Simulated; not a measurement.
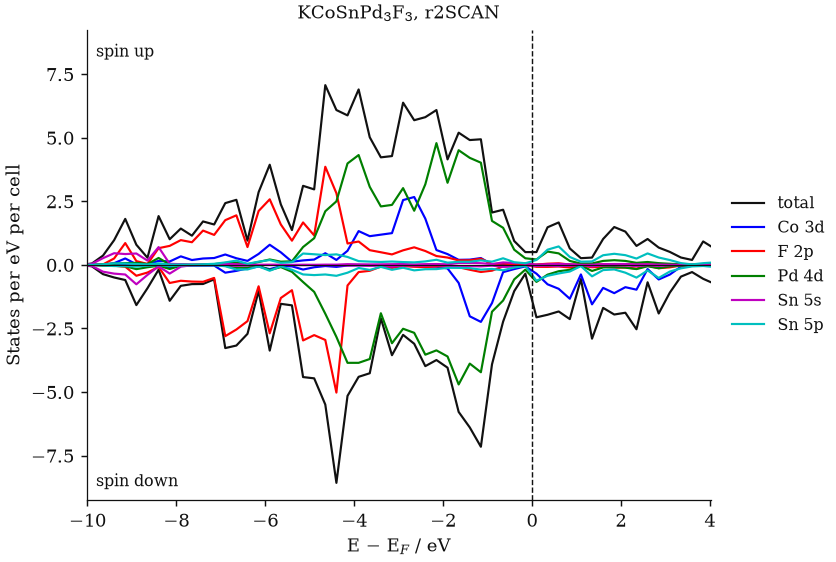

Density of states of KCoSnPd₃F₃ (interface cell), 9 atoms in the cell. DFT with r2SCAN, PAW plane waves, spin-polarised, 5×5×2 k mesh, 500 eV cutoff. Energies are counted from the Fermi level. The partial curves are projected on Löwdin-orthogonalised atomic shells. Spin-down states are drawn negative.

It is a metal. The density of states at the Fermi level isn't well fixed here: it changes fast, and within 0.3 eV it runs from 0.85 to 3.3 per eV and cell. The two spin channels differ: the cell has a net moment of 2.9 μB, with spin up in the majority. Over the range shown, the centre of the Co 3d weight lies 2.0 eV below the Fermi level, and about 70 % of the shell is filled. The centres of the two spins are 3.7 eV apart (the exchange splitting).

Timing: the run behind this (9 atoms in its input) took 3.4 min of wall time on 2 threads (processor not recorded). The program was a development build.
